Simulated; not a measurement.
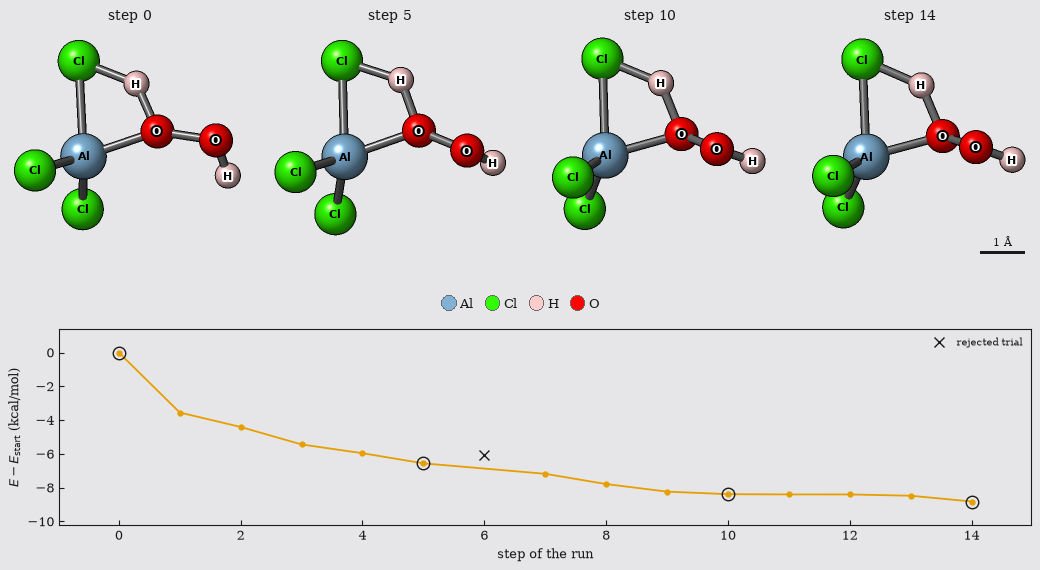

Frames of a constrained relaxation of AlH$_{2}$O$_{2}$Cl$_{3}$, marked on the history of the run. The picture is a ball-and-stick view, seen face on.

The reaction that was planned forms Al1–O6, Cl2–H5 and breaks Al1–Cl2, H5–O6 (atoms numbered from 1 in input order).

Level of theory: RKS PBE0-D4/def2-SVP. (held fixed: the distance between atoms 1 (Al) and 6 (O), the distance between atoms 2 (Cl) and 5 (H), the distance between atoms 1 (Al) and 2 (Cl), the distance between atoms 5 (H) and 6 (O), counting from 1; force threshold 0.04 eV/Å; at most 150 steps)

> Describe the path.

The atom that moves furthest after the best rigid fit is an O atom (0.58 Å). By element the largest moves are O 0.58 Å, H 0.53 Å, Cl 0.46 Å, Al 0.13 Å. Near-neighbour distances that change, for instance: Al–Cl 2.033 → 2.088 Å, O–O 1.416 → 1.412 Å. Among the angles between lasting bonds that change: Al–O–O 152.8° → 118.0°, H–O–O 125.3° → 117.2°, O–O–H 104.7° → 100.3°. After 13 accepted moves (14 points after the start) the energy has fallen by 8.82 kcal/mol. The largest force component left free by the constraints goes from 0.9 to 0.022 eV/Å. The line search rejected the trial step at point 6 of the run, counted from 0. From step 0 to 5: an O atom moves most (0.37 Å), energy −6.56 kcal/mol. From step 5 to 10: a Cl atom moves most (0.44 Å), energy −1.83 kcal/mol. From step 10 to 14: an O atom moves most (0.07 Å), energy −0.43 kcal/mol.

Cost: the PBE0-D4/def2-SVP run behind this (8 atoms in its input) took 44 s of wall time on 8 threads of Intel Xeon at 2.5 GHz. Launch command: `dft run in.yaml --threads 8 --pin off --events-out ev --progress --plain --max-ram 19148MiB`. The host was shared, so the time is rough. The program was a development build.
